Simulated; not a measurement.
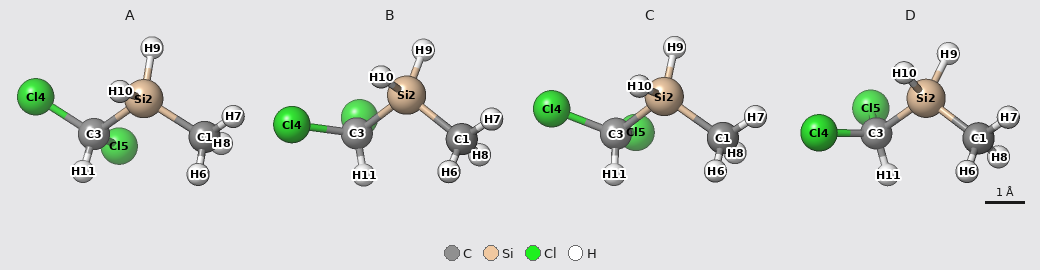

4 geometries from one relaxation of C2H6Cl2Si, in shuffled order. A ball-and-stick model, seen at a tilt.

The run was meant to prepare an end point of a later path (torsion) calculation, from a guessed geometry; whether the relaxed structure still is that end point isn't judged here.

Computed with RKS PBE0/def2-mTZVP. (no spin polarisation; force threshold 0.015 eV/Å; at most 40 steps)

Put them in the order of the run, from the start to the converged end.

Answer. D, B, C, A. They are steps 0, 6, 9, 15, at +0.556 eV, +0.118 eV, +0.034 eV relative to the last. After 14 accepted moves (15 points after the start) the energy has fallen by 0.556 eV. Largest force component: 3 eV/Å at the start, 0.0093 eV/Å at the end. The line search rejected the trial step at point 12 of the run, counted from 0. The atom that moves furthest after the best rigid fit is Cl5 (1.23 Å). By element the largest moves are Cl 1.23 Å, H 0.89 Å, Si 0.24 Å, C 0.23 Å. Near-neighbour distances that change, for instance: C3–Cl4 1.687 → 1.795 Å, C1–Si2 1.785 → 1.870 Å, Si2–C3 1.848 → 1.909 Å, C1–H6 1.141 → 1.093 Å. Bond angles that change, for instance: H9–Si2–H10 103.0° → 109.9°, C3–Si2–H9 112.1° → 106.4°, Si2–C3–H11 109.1° → 113.8°. Among other motions, groups turn about Si2–C3 by about 60°.

Time and hardware: the PBE0/def2-mTZVP relaxation behind this (11 atoms in its input) took 26 s of wall time on 2 threads of AMD EPYC 9R45 (Zen 5), with a peak memory of 0.32 GiB. The command was `dft run input.yaml --threads 2 --pin off --max-ram 3072MiB --backend cpu --events-out ev --progress --plain --runs-dir out`. The host was shared, and the program was a development build.
